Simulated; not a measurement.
**Run report: CdSe, single-point calculation**

- system: CdSe (2 atoms in the cell)
- method: DFT, LDA, all-electron datasets made for the crystal

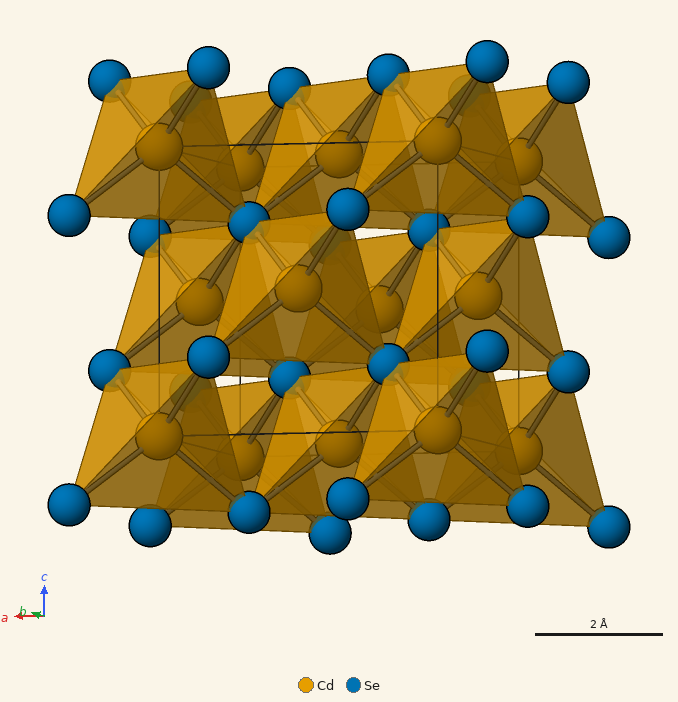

Figure 1. The input geometry (polyhedral view of the cell 4 times as large as that of the calculation, set on its symmetry axes, seen at an oblique angle; polyhedra are completed across the faces of the cell). An atom can appear more than once, as a periodic image.

## The input
```yaml
crystal:
  lattice:
    - [0.0, 2.3022857817, 2.3022857817]
    - [2.3022857817, 0.0, 2.3022857817]
    - [2.3022857817, 2.3022857817, 0.0]
  atoms:
    - { symbol: Cd, position: [0.0, 0.0, 0.0] }
    - { symbol: Se, position: [0.25, 0.25, 0.25] }
kpoints:
  mp_grid: { grid: [12, 12, 12] }
scf:
  occupations: { method: fermi_dirac, width: 0.3 }
  n_extra_bands: 0
  max_iter: 80
hamiltonian:
  xc: lda
  pseudopotentials: { kind: all_electron, datasets: crystal }
output:
  forces: true
  stress: true
  eigenvalues: true
```

Run on 1 thread of Arm Neoverse V1, 112 GiB of memory available, shared host.

Launched with:
```bash
dft run input.yaml --threads 1 --pin off --max-ram 2048MiB --backend cpu --events-out ev --progress --plain --runs-dir out
```

## Output
```
Error: inconsistent input (scf.n_extra_bands, scf.occupations.method): n_bands = 18 leaves no empty band above the 18 bands per channel that the deck's 36 electrons occupy, and the occupations search for the Fermi level (a smearing at a finite width, or tetrahedra): a level found among occupied bands alone can fill a metal as an insulator; raise scf.n_extra_bands until at least 19 bands are solved (omitted, it auto-derives to 23) (see scf.n_extra_bands in the input reference)
```

## Outcome

| quantity | value |
| --- | --- |
| outcome | refused by the program |
| space group (tolerance 0.01 Å) | F-43m (216) |

## Diagnosis

This input holds a deliberate fault: too few bands (`scf.n_extra_bands` and `scf.occupations`). Smearing needs empty bands above the Fermi level. The program refused the input: “inconsistent input (scf.n_extra_bands, scf.occupations.method): n_bands = 18 leaves no empty band above the 18 bands per channel that the deck's 36 electrons occupy, and the occupations search for the Fermi level (a smearing at a finite width, or tetrahedra): a level found among occupied bands alone can fill a metal as an insulator …”

Timing: the run behind this (2 atoms in its input) lasted 1.8 s of wall time on one thread of Arm Neoverse V1. The machine was shared, so the time is rough. The program was a development build.
